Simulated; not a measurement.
# Where Li sits on Ag(111)

Li atoms on one face of an Ag(111) slab of four planes, one for every four atoms of the outermost plane. The atoms were relaxed with PBE. Deeper planes are drawn paler.

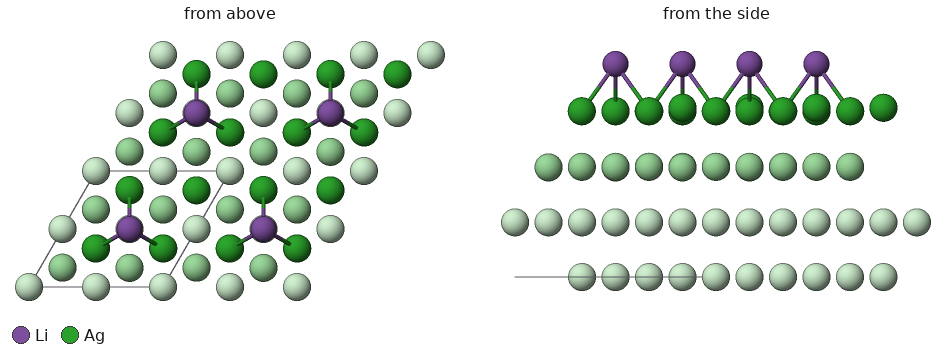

Each Li sits in a hollow between three atoms, 2.01 Å above the outermost plane of Ag, with Li–Ag distances of 2.65 Å. No atom of the second plane lies below it, which makes it the fcc hollow. Whether another site would be lower in energy isn't told by this run.

The run (relaxation of atoms and DOS, PBE, LiAg16, 17 atoms, k-mesh 6×6×1, cutoff 420 eV) took 1.8 min on 4 threads of Arm Neoverse V2, shared host.
